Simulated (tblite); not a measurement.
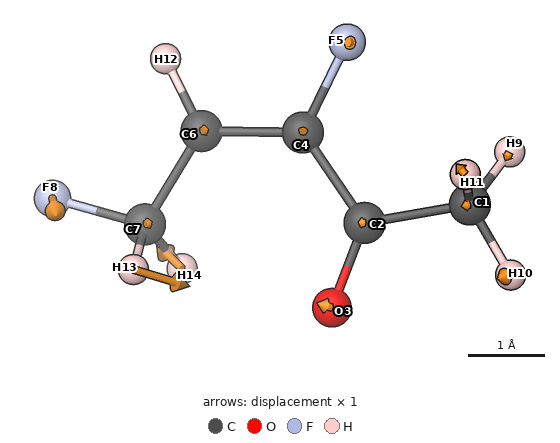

This is a relaxation of C5H6F2O (charge +1, multiplicity 2). The starting structure is drawn; orange arrows show the displacements, at their true length. The two geometries are superimposed by the best rigid fit.

Style: ball-and-stick. Shown at a tilt.

Computed with GFN2-xTB geometry optimisation, gas phase in tblite 0.8.0. 

### What did the optimiser do to the structure, and how much energy did it gain?

After 75 geometry steps the energy has fallen by 0.503 eV. The atom that moves furthest after the best rigid fit is H13 (0.90 Å). By element the largest moves are H 0.90 Å, F 0.81 Å, O 0.24 Å, C 0.14 Å. Among the contacts that change: C4–C6 1.435 → 1.343 Å, C7–H13 1.089 → 1.137 Å, C4–F5 1.361 → 1.314 Å, C1–C2 1.518 → 1.483 Å. Among the angles between lasting bonds that change: H13–C7–H14 110.6° → 104.7°, F5–C4–C6 117.4° → 122.7°, C2–C4–C6 126.6° → 121.9°. Among other motions, groups turn about C6–C7 by about 40°. Cost: 0.78 s on 1 thread of Intel(R) Xeon(R) Platinum 8259CL CPU @ 2.50GHz, on a shared host.
